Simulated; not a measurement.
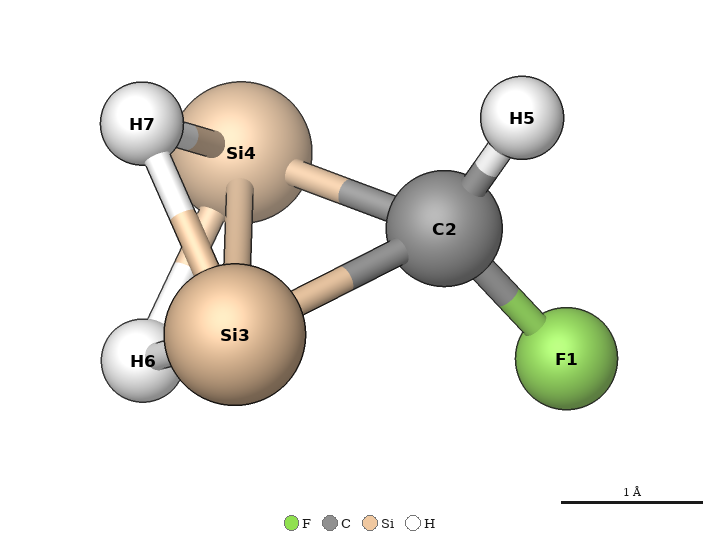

Numbered structure. The geometry was computed by an optimisation with PBE0-D4/def2-TZVP. No frequency run is at hand to confirm it as a minimum.

What are the angles F1–C2–Si3, F1–C2–H5, Si3–C2–Si4, Si3–C2–H5, C2–Si3–Si4, C2–Si3–H6, C2–Si3–H7, Si4–Si3–H6, Si4–Si3–H7, H6–Si3–H7, Si3–H6–Si4, Si3–H7–Si4?

```tsv
angle	degrees
F1–C2–Si3	115.0
F1–C2–H5	110.6
Si3–C2–Si4	79.0
Si3–C2–H5	117.1
C2–Si3–Si4	50.5
C2–Si3–H6	84.0
C2–Si3–H7	79.2
Si4–Si3–H6	44.7
Si4–Si3–H7	44.9
H6–Si3–H7	71.2
Si3–H6–Si4	90.6
Si3–H7–Si4	90.1
```

Time and hardware: the PBE0-D4/def2-TZVP run behind this (7 atoms in its input) took 21 s of wall time on 2 threads of Arm Neoverse V1. The host was shared with other jobs. The program was a development build.
